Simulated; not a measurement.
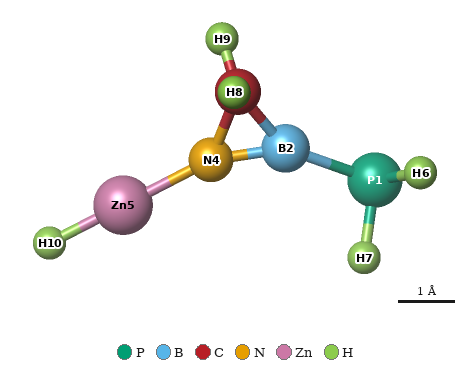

Fig. 1: The structure as given in the input (ball-and-stick view, seen at a tilt; atoms are numbered from 1 in the order of the input). Sticks mark near contacts.

Run report: CH₅BNPZn (charge −1), single-point calculation

System: CH₅BNPZn, charge −1, multiplicity 2.
Method: UKS B3LYP-D3-d4/def2-TZVPP.

The geometry comes from this level: PBE0-D4/def2-TZVP.

The input:
```yaml
crystal:
  periodic: [false, false, false]
  atoms:
    - {symbol: P, position_ang: [-1.625911, -1.102645, -1.412680]}
    - {symbol: B, position_ang: [-0.453742, -0.441310, -0.088332]}
    - {symbol: C, position_ang: [0.146918, -0.438184, 1.327826]}
    - {symbol: N, position_ang: [0.675732, 0.290161, 0.130336]}
    - {symbol: Zn, position_ang: [2.086711, 1.359641, -0.282217]}
    - {symbol: H, position_ang: [-2.830338, -0.922801, -0.689130]}
    - {symbol: H, position_ang: [-1.748819, 0.082185, -2.183116]}
    - {symbol: H, position_ang: [-0.271479, 0.180330, 2.121069]}
    - {symbol: H, position_ang: [0.754660, -1.262855, 1.698363]}
    - {symbol: H, position_ang: [3.266268, 2.255487, -0.622129]}
basis:
  gaussian: {orbitals: def2-TZVPP}
total_charge: -1
magnetization: {spin_polarized: true, initial_magnetization: 1}
hamiltonian: {xc: {name: B3LYP-D3}, dispersion: d4}
output: {forces: true}
```

Run as:
```bash
dft run in.yaml --threads 4 --pin off --events-out ev --progress --plain --max-ram 10444MiB
```

Output:
```
Error: YAML parse error: error: line 18 column 19: hamiltonian.xc: no functional is named "B3LYP-D3"; the names, which are not case-sensitive, are SVWN5, SPW92, PBE, PBE0, PBEsol, revPBE, revPBE0, RPBE, rPW86-PBE, HSE06, wPBEh, LC-wPBE, HISS, HF, BLYP, B3LYP, B3LYP5, BHLYP, CAM-B3LYP, r2SCAN, r2SCANh, r2SCAN0, r2SCAN50, B97, wB97, wB97X, wB97X-V, B97M-V, wB97M-V, B2PLYP, B2GP-PLYP, PBE0-DH, PBE-QIDH
  --> <input>:18:19
   |
16 | total_charge: -1
17 | magnetization: {spin_polarized: true, initial_magnetization: 1}
18 | hamiltonian: {xc: {name: B3LYP-D3}, dispersion: d4}
   |                   ^ hamiltonian.xc: no functional is named "B3LYP-D3"; the names, which are not case-sensitive, are SVWN5, SPW92, PBE, PBE0, PBEsol, revPBE, revPBE0, RPBE, rPW86-PBE, HSE06, wPBEh, LC-wPBE, HISS, HF, BLYP, B3LYP, B3LYP5, BHLYP, CAM-B3LYP, r2SCAN, r2SCANh, r2SCAN0, r2SCAN50, B97, wB97, wB97X, wB97X-V, B97M-V, wB97M-V, B2PLYP, B2GP-PLYP, PBE0-DH, PBE-QIDH
19 | output: {forces: true}
   |
```

Outcome:

```csv
quantity,value
outcome,refused by the program
hardware,"4 threads of Arm Neoverse V2, 23 GiB of memory available, shared host"
```

This input holds a deliberate fault: method. The program refused the input: “YAML parse error: error: line 18 column 19: hamiltonian.xc: no functional is named "B3LYP-D3" …”

Cost: the run behind this (10 atoms in its input) lasted 0.05 s of wall time on 4 threads of Arm Neoverse V2. The machine was shared, so the time is rough. The program was a development build.
